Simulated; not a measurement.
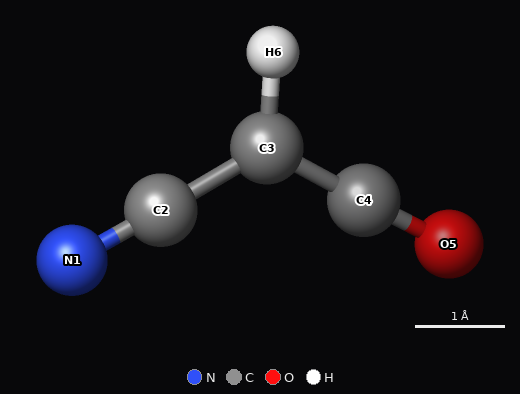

**Figure 1.** The input geometry of run 1 (ball-and-stick view, seen at a tilt; atoms are numbered from 1 in the order of the input). Bond lengths as drawn: C–C 1.34 to 1.42 Å, C–H 1.10 Å, C–N 1.18 Å and C–O 1.17 Å.

## What a change does: geometry relaxation on C3HNO

System: C3HNO.
Method of run 1: RKS r2SCAN-D4/def2-TZVPP.

Text and figures count atoms from 1; the logs count them from 0 in places.

### Input, run 1
```yaml
crystal:
  periodic: [false, false, false]
  atoms:
    - { symbol: "N", position_ang: [2.34363417, -0.39988711, 0.04981013] }
    - { symbol: C, position_ang: [1.28197321, 0.10000748, 0.12476911] }
    - { symbol: C, position_ang: [0.01200218, 0.72589199, 0.22310603] }
    - { symbol: C, position_ang: [-1.13005262, 0.08288286, -0.05759842] }
    - { symbol: O, position_ang: [-2.13666803, -0.45602719, -0.29649434] }
    - { symbol: H, position_ang: [-0.07524891, 1.77992197, 0.5393275] }
basis:
  gaussian: { orbitals: def2-TZVPP }
hamiltonian:
  xc: r2scan
  dispersion: d4
relax:
  f_tol: 0.002
  max_steps: 150
```

Command:
```bash
dft run input.yaml --threads 4 --pin off --max-ram 10240MiB --backend cpu --events-out ev --progress --plain --runs-dir out
```

Hardware: 4 threads of Arm Neoverse N1, 98 GiB of memory available, shared host.

### Output, shortened to warnings, some set-up lines, iterations and results (run 1)
```
[...]
mean field evaluation 1: about -6654.4728 eV, gradient 5.9e1 eV
mean field evaluation 2: about -6629.4618 eV, gradient 1.1e2 eV
mean field evaluation 4: about -6661.0683 eV, gradient 1.5e1 eV
mean field evaluation 8: about -6661.4902 eV, gradient 3.4e-1 eV
mean field evaluation 16: about -6661.4833 eV, gradient 1.0e-3 eV
relax step   1: F+E_penalty+E_count = -6661.50863098 eV  Δ(F+E_penalty+E_count) = +0.000e0 eV  max|allowed force component| = 1.705e0 eV/Å  Δτ_max = 0.0000 Å  (32 SCF iters, …
relax step   2: F+E_penalty+E_count = -6661.55397701 eV  Δ(F+E_penalty+E_count) = -4.535e-2 eV  max|allowed force component| = 1.799e-1 eV/Å  Δτ_max = 0.0275 Å  (37 SCF …
mean field evaluation 32: about -6661.5299 eV, gradient 1.2e-5 eV
relax step   3: F+E_penalty+E_count = -6661.55536650 eV  Δ(F+E_penalty+E_count) = -1.389e-3 eV  max|allowed force component| = 4.477e-2 eV/Å  Δτ_max = 0.0060 Å  (38 SCF …
relax step   4: F+E_penalty+E_count = -6661.55542253 eV  Δ(F+E_penalty+E_count) = -5.604e-5 eV  max|allowed force component| = 2.722e-2 eV/Å  Δτ_max = 0.0028 Å  (38 SCF …
relax step   5: F+E_penalty+E_count = -6661.55550538 eV  Δ(F+E_penalty+E_count) = -8.284e-5 eV  max|allowed force component| = 1.450e-2 eV/Å  Δτ_max = 0.0072 Å  (38 SCF …
relax step   6: F+E_penalty+E_count = -6661.55551217 eV  Δ(F+E_penalty+E_count) = -6.795e-6 eV  max|allowed force component| = 1.162e-3 eV/Å  Δτ_max = 0.0011 Å  (39 SCF …
mean field evaluation 64: about -6656.7008 eV, gradient 4.5e1 eV
mean field -6661.53006012 eV, -244.8067143622 hartree, gradient 1.6e-5 eV, S^2 0.000000; 1 other end points of the search recorded, 0 dependent functions left out
the calculation of the forces begins
reference -6661.53006836 eV, -244.8067146649 hartree; 17, 17 occupied and 152, 152 virtual orbitals, 905 factors
Total energy: -6661.55552041 eV, -244.8076500105 hartree
Atom 0 at     2.307133    -0.397266     0.047909 Å, force     0.000011     0.000295     0.000077 eV/Å
Atom 1 at     1.263278     0.099752     0.123361 Å, force    -0.000049    -0.000449    -0.000095 eV/Å
Atom 2 at     0.010326     0.732015     0.224860 Å, force     0.001162     0.000954     0.000310 eV/Å
Atom 3 at    -1.112218     0.086415    -0.055202 Å, force    -0.000480     0.000064    -0.000016 eV/Å
Atom 4 at    -2.100352    -0.455286    -0.293587 Å, force    -0.000352    -0.000162    -0.000065 eV/Å
Atom 5 at    -0.072527     1.767161     0.535578 Å, force    -0.000292    -0.000702    -0.000211 eV/Å
Dipole moment:    -0.648411     0.430142     0.084023 e Å
```

For run 2 the input was changed thus:
```diff
-  xc: r2scan
+  xc: pbe0
```

Predict how the results change.

The total energies belong to different methods, so their difference says nothing on which is more stable or more accurate. The functional changes from r2SCAN to PBE0.

### Output, shortened to warnings, some set-up lines, iterations and results (run 2)
```
[...]
mean field evaluation 1: about -6651.6864 eV, gradient 5.3e1 eV
mean field evaluation 2: about -6643.7751 eV, gradient 7.9e1 eV
mean field evaluation 4: about -6657.2185 eV, gradient 6.3e0 eV
mean field evaluation 8: about -6657.3028 eV, gradient 1.4e-1 eV
mean field evaluation 16: about -6657.3266 eV, gradient 6.3e-4 eV
relax step   1: F+E_penalty+E_count = -6657.41188410 eV  Δ(F+E_penalty+E_count) = +0.000e0 eV  max|allowed force component| = 2.333e0 eV/Å  Δτ_max = 0.0000 Å  (32 SCF iters, …
relax step   2: F+E_penalty+E_count = -6657.48443377 eV  Δ(F+E_penalty+E_count) = -7.255e-2 eV  max|allowed force component| = 1.885e-1 eV/Å  Δτ_max = 0.0337 Å  (35 SCF …
mean field evaluation 32: about -6657.3997 eV, gradient 6.2e-3 eV
relax step   3: F+E_penalty+E_count = -6657.48586050 eV  Δ(F+E_penalty+E_count) = -1.427e-3 eV  max|allowed force component| = 5.708e-2 eV/Å  Δτ_max = 0.0060 Å  (37 SCF …
relax step   4: F+E_penalty+E_count = -6657.48594491 eV  Δ(F+E_penalty+E_count) = -8.441e-5 eV  max|allowed force component| = 2.965e-2 eV/Å  Δτ_max = 0.0036 Å  (37 SCF …
relax step   5: F+E_penalty+E_count = -6657.48606076 eV  Δ(F+E_penalty+E_count) = -1.158e-4 eV  max|allowed force component| = 1.487e-2 eV/Å  Δτ_max = 0.0084 Å  (34 SCF …
relax step   6: F+E_penalty+E_count = -6657.48606764 eV  Δ(F+E_penalty+E_count) = -6.881e-6 eV  max|allowed force component| = 1.680e-3 eV/Å  Δτ_max = 0.0009 Å  (37 SCF …
mean field evaluation 64: about -6645.3465 eV, gradient 7.5e1 eV
mean field -6657.39978783 eV, -244.6549296551 hartree, gradient 1.5e-5 eV, S^2 0.000000; 1 other end points of the search recorded, 0 dependent functions left out
the calculation of the forces begins
reference -6657.39981001 eV, -244.6549304702 hartree; 17, 17 occupied and 152, 152 virtual orbitals, 905 factors
Total energy: -6657.48608982 eV, -244.6581011947 hartree
Atom 0 at     2.299849    -0.399294     0.046760 Å, force     0.000025     0.000307     0.000084 eV/Å
Atom 1 at     1.263229     0.099623     0.123317 Å, force     0.000067    -0.000746    -0.000198 eV/Å
Atom 2 at     0.009000     0.733539     0.225215 Å, force     0.001637     0.001680     0.000608 eV/Å
Atom 3 at    -1.109528     0.086161    -0.055082 Å, force    -0.001206    -0.000052    -0.000090 eV/Å
Atom 4 at    -2.092056    -0.454780    -0.292810 Å, force    -0.000025    -0.000147    -0.000053 eV/Å
Atom 5 at    -0.074855     1.767541     0.535521 Å, force    -0.000499    -0.001042    -0.000351 eV/Å
Dipole moment:    -0.639573     0.428650     0.084215 e Å
```

### The two runs side by side

```csv
quantity,run 1,run 2
outcome,converged,converged
total energy (hartree),−244.807650,−244.658101
largest force (eV/Å),0.002,0.002
basis functions,169,169
```
